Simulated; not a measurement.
# Calculations on BPH3OCl

### Relaxation

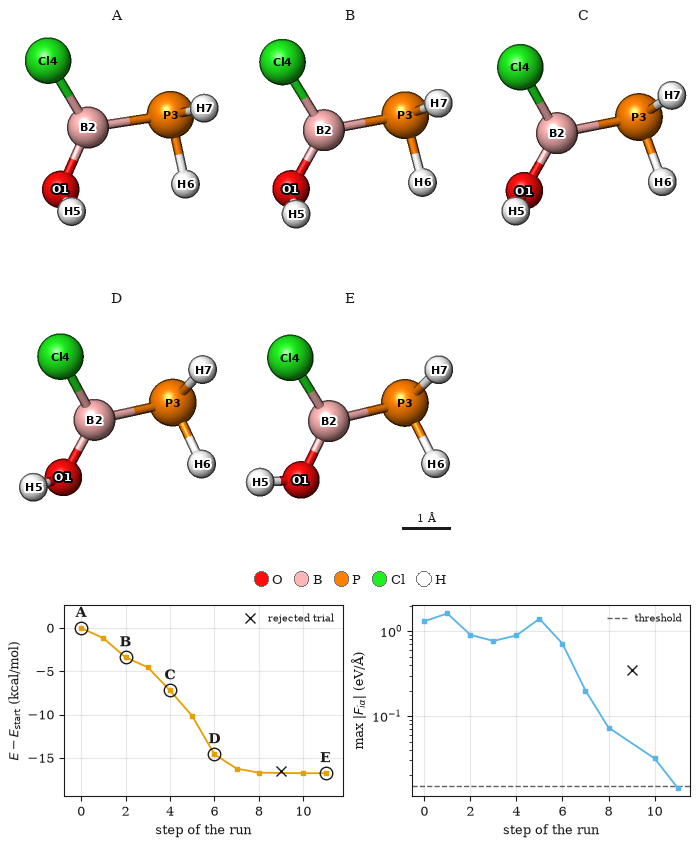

Frames of a relaxation of BPH3OCl, marked on the history of the run. Style: ball-and-stick. Shown at a tilt.

The run was meant to prepare an end point of a later path (inversion) calculation, from a guessed geometry; whether the relaxed structure still is that end point isn't judged here.

Computed with RKS PBE/def2-mTZVP.

Input file:
```yaml
crystal:
  periodic: [false, false, false]
  atoms:
    - { symbol: O, position_ang: [-0.8158, 1.265, -0.3398] }
    - { symbol: B, position_ang: [-0.61, -0.1299, -0.3289] }
    - { symbol: P, position_ang: [0.3175, -0.9141, 1.1369] }
    - { symbol: Cl, position_ang: [-1.1369, -1.1828, -1.7077] }
    - { symbol: H, position_ang: [-0.0801, 1.6889, -0.8382] }
    - { symbol: H, position_ang: [0.8169, 0.3753, 1.666] }
    - { symbol: H, position_ang: [1.5697, -1.1704, 0.3661] }
basis:
  gaussian: { orbitals: def2-mTZVP }
hamiltonian:
  xc: pbe
relax:
  f_tol: 0.015
  max_steps: 40
output:
  orbitals: {}
```

Launched with:
```bash
dft run input.yaml --threads 2 --pin off --max-ram 3072MiB --backend cpu --events-out ev --progress --plain --runs-dir out
```

Describe the path.

Answer. The atom that moves furthest after the best rigid fit is H5 (0.99 Å). By element the largest moves are H 0.99 Å, Cl 0.44 Å, B 0.32 Å, O 0.24 Å, P 0.16 Å. Among the contacts that change: P3–H7 1.493 → 1.431 Å, O1–B2 1.410 → 1.359 Å, P3–H6 1.481 → 1.433 Å, B2–P3 1.904 → 1.929 Å. Among the angles between lasting bonds that change: B2–O1–H5 108.7° → 113.1°, H6–P3–H7 92.9° → 95.8°, O1–B2–Cl4 121.7° → 119.6°. Among other motions, groups turn about O1–B2 by about 90°, B2–P3 by about 25°. The energy falls by 16.8 kcal/mol in 10 accepted moves (11 points after the start). Largest force component: 1.3 eV/Å at the start, 0.014 eV/Å at the end. The line search rejected the trial step at point 9 of the run, counted from 0. From step 0 to 2: H5 moves most (0.19 Å), energy −3.39 kcal/mol. From step 2 to 4: H5 moves most (0.28 Å), energy −3.82 kcal/mol. From step 4 to 6: H5 moves most (0.38 Å), energy −7.37 kcal/mol. From step 6 to 11: H5 moves most (0.20 Å), energy −2.18 kcal/mol.

### Relaxation

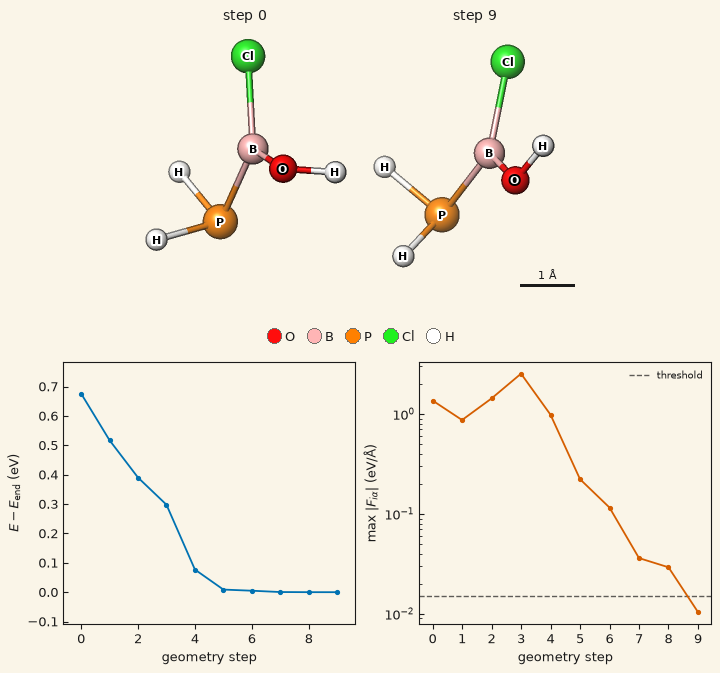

First and last geometry of a relaxation of BPH3OCl, with the history of the run. A ball-and-stick model, seen from a free direction.

The run was meant to prepare an end point of a later path (inversion) calculation, from a guessed geometry; whether the relaxed structure still is that end point isn't judged here.

Method: RKS PBE/def2-mTZVP.

The input:
```yaml
crystal:
  periodic: [false, false, false]
  atoms:
    - { symbol: O, position_ang: [-0.8158, 1.265, -0.3398] }
    - { symbol: B, position_ang: [-0.61, -0.1299, -0.3289] }
    - { symbol: P, position_ang: [0.3175, -0.9141, 1.1369] }
    - { symbol: Cl, position_ang: [-1.1369, -1.1828, -1.7077] }
    - { symbol: H, position_ang: [-0.0801, 1.6889, -0.8382] }
    - { symbol: H, position_ang: [-0.80298, -0.74771, 2.09018] }
    - { symbol: H, position_ang: [-0.07807, -2.31275, 0.79759] }
basis:
  gaussian: { orbitals: def2-mTZVP }
hamiltonian:
  xc: pbe
relax:
  f_tol: 0.015
  max_steps: 40
output:
  orbitals: {}
```

Launched with:
```bash
dft run input.yaml --threads 2 --pin off --max-ram 3072MiB --backend cpu --events-out ev --progress --plain --runs-dir out
```

Question: Read the history and describe the run.

Answer: It converged. Over 9 geometry steps the energy falls by 0.676 eV. The largest force component goes from 1.4 to 0.01 eV/Å. H5 moves most after the best rigid fit: 0.76 Å. By element the largest moves are H 0.76 Å, Cl 0.57 Å, O 0.31 Å, P 0.31 Å, B 0.21 Å. Among the contacts that change: P3–H7 1.493 → 1.430 Å, O1–B2 1.410 → 1.358 Å, P3–H6 1.481 → 1.432 Å, B2–P3 1.904 → 1.929 Å. Among the angles between lasting bonds that change: B2–O1–H5 108.7° → 113.3°, H6–P3–H7 92.9° → 95.8°, O1–B2–Cl4 121.7° → 119.7°. Among other motions, groups turn about O1–B2 by about 80°, B2–P3 by about 35°. The run took 17 s on 2 threads of Intel(R) Xeon(R) CPU @ 2.80GHz (Skylake/Cascade Lake), on a shared host, peak memory 0.17 GiB.

### Path

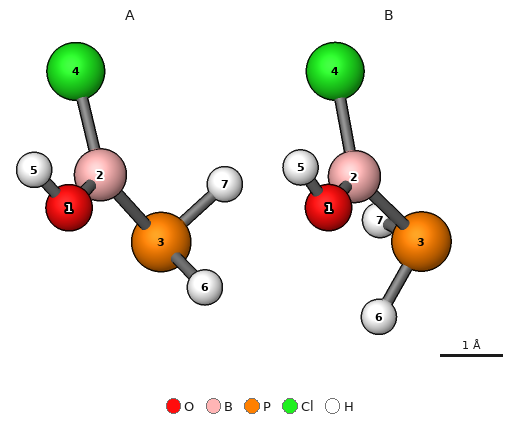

The two relaxed end points of a path for BPH₃OCl. Style: ball-and-stick. Shown from a free direction.

Computed with RKS PBE/def2-mTZVP.

The input:
```yaml
crystal:
  periodic: [false, false, false]
  atoms:
    - { symbol: O, position_ang: [-0.58883, 1.381479, -0.327791] }
    - { symbol: B, position_ang: [-0.337332, 0.04627, -0.337267] }
    - { symbol: P, position_ang: [0.281335, -0.835027, 1.26356] }
    - { symbol: Cl, position_ang: [-0.753351, -0.925189, -1.790482] }
    - { symbol: H, position_ang: [-0.995928, 1.701477, -1.157691] }
    - { symbol: H, position_ang: [1.177961, 0.202116, 1.679994] }
    - { symbol: H, position_ang: [1.277444, -1.639126, 0.624077] }
basis:
  gaussian: { orbitals: def2-mTZVP }
hamiltonian:
  xc: pbe
neb:
  order_check: false
  images: 9
  f_tol: 0.05
  max_iterations: 60
  initial_path: idpp
  final_atoms:
    - { symbol: O, position_ang: [-0.57527517, 1.38535575, -0.33655667] }
    - { symbol: B, position_ang: [-0.14116215, 0.10321406, -0.45078282] }
    - { symbol: P, position_ang: [1.26808431, -0.55139102, 0.69237134] }
    - { symbol: Cl, position_ang: [-0.75864183, -0.92881616, -1.78579715] }
    - { symbol: H, position_ang: [-1.21378724, 1.64078002, -1.03183044] }
    - { symbol: H, position_ang: [0.81982807, 0.09747151, 1.88781653] }
    - { symbol: H, position_ang: [0.66225301, -1.81461416, 0.97917922] }
```

Run as
```bash
dft run input.yaml --threads 2 --pin off --max-ram 3072MiB --backend cpu --events-out ev --progress --plain --runs-dir out
```

### What barrier does the band find between them, and by what path?

The barrier is about 16.4 kcal/mol in both directions, with image 5 at the top; the ends have the same energy. The motion is an umbrella inversion at P3. No bond forms or breaks between the ends. Among the angles between lasting bonds that change up to the highest image: B2–P3–H6 96.4° → 124.5°, B2–P3–H7 96.3° → 122.4°. The band converged in 7 iterations. The largest component of the band force went from 0.93 to 0.013 eV/Å. The climbing image converged on the top of the path. Its vibrational analysis gives one imaginary mode (618i cm⁻¹), as a transition state must have.

Energies of the converged images:

| image | path (Å) | E (kcal/mol) |
| --- | --- | --- |
| 0 | 0.00 | 0.0 |
| 1 | 0.20 | 0.5 |
| 2 | 0.41 | 2.6 |
| 3 | 0.61 | 7.3 |
| 4 | 0.82 | 13.5 |
| 5 | 1.02 | 16.4 |
| 6 | 1.22 | 13.5 |
| 7 | 1.43 | 7.3 |
| 8 | 1.63 | 2.6 |
| 9 | 1.84 | 0.5 |
| 10 | 2.04 | 0.0 |

The geometry at the top of the path:

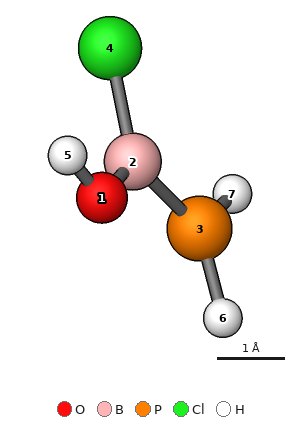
